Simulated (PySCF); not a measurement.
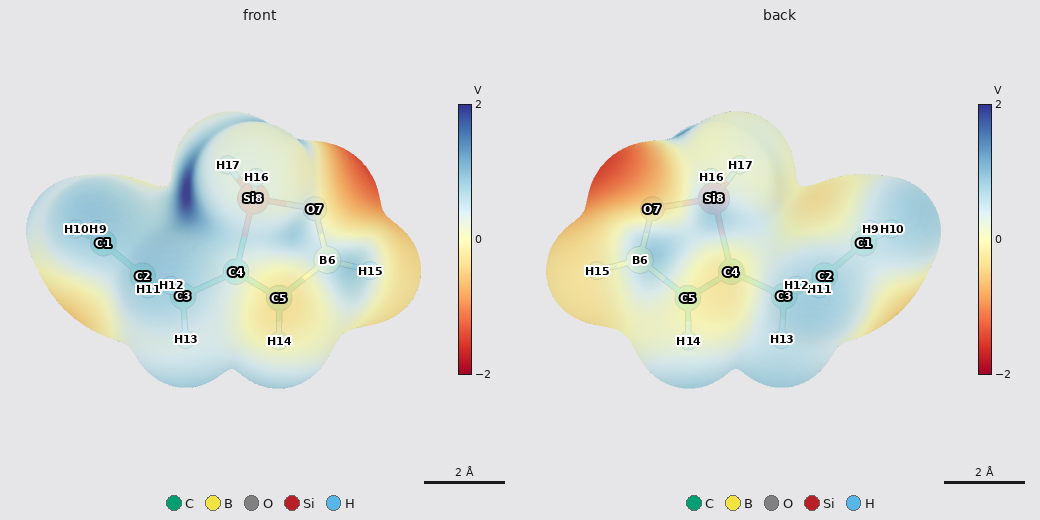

C5H9BOSi (SMILES C=CCC1=CBO[SiH2]1). The electrostatic potential painted on the density surface at 0.002 e/bohr³, seen from the front and from behind; the colour scale runs from red (negative) to blue (positive).

Geometry: GFN2-xTB.

Level of theory: PySCF 2.14.0, CAM-B3LYP/def2-SVPD, SCF density, gas phase.

The calculation's input:

```
{"job": {"kind": "uv", "xc": "CAM-B3LYP", "basis": "def2-SVPD", "nstates": 8, "ntriplets": 3}, "charge": 0, "multiplicity": 1}
C     -2.654604     0.668678    -0.963426
C     -1.835262    -0.338805    -0.728842
C     -1.012667    -0.492620     0.514310
C      0.435398    -0.290651     0.180318
C      1.397284    -1.226628     0.265385
B      2.789745    -0.678856    -0.188116
O      2.722756     0.619279    -0.568970
Si     1.223328     1.305850    -0.474022
H     -2.806383     1.455328    -0.242180
H     -3.215591     0.747475    -1.879381
H     -1.695527    -1.116099    -1.468799
H     -1.321993     0.253081     1.251024
H     -1.164011    -1.491398     0.935265
H      1.180020    -2.229063     0.615550
H      3.813535    -1.245043    -0.232654
H      1.305352     2.383713     0.504847
H      0.831621     1.687790    -1.824313
```

Run with:

```sh
OMP_NUM_THREADS=1 python probes_run.py task.json out
```

Which sites attract a positive test charge, and which a negative one?

Answer. A positive charge is drawn to the negative regions and a negative charge to the positive ones. The most negative region (about −1.4 V, or −32 kcal/mol for a unit charge) lies over O7, the most positive (about +1.8 V, or +42 kcal/mol for a unit charge) over Si8. O7 is a likely acceptor of a hydrogen bond.

What dipole moment does the calculation give?

Answer. Its dipole moment is 2.22 D.

Time and hardware: the TDDFT CAM-B3LYP/def2-SVPD run behind this (17 atoms in its input) took 75 s of wall time on one thread of Arm Neoverse V2, with a peak memory of 1 GiB. The host was shared, so the time is rough.
